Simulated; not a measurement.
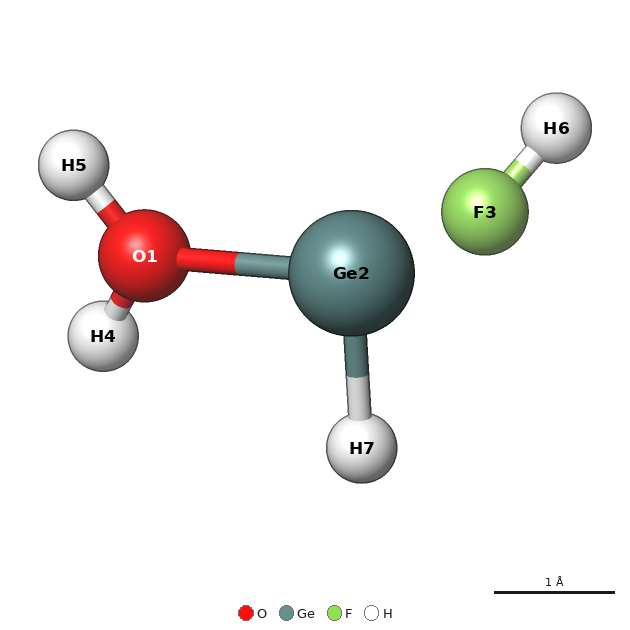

State: charge +1, singlet. The geometry was computed by an optimisation with PBE0-D4/def2-TZVP. No frequency run is at hand to confirm it as a minimum.

Give these bond angles: Ge2–O1–H4, Ge2–O1–H5, H4–O1–H5, O1–Ge2–H7.

```csv
angle,degrees
Ge2–O1–H4,125.5
Ge2–O1–H5,124.3
H4–O1–H5,110.2
O1–Ge2–H7,85.3
```

Cost: the PBE0-D4/def2-TZVP run behind this (7 atoms in its input) took 7 s on 2 threads of AMD EPYC 9B45. The host was shared with other jobs. The program was a development build.
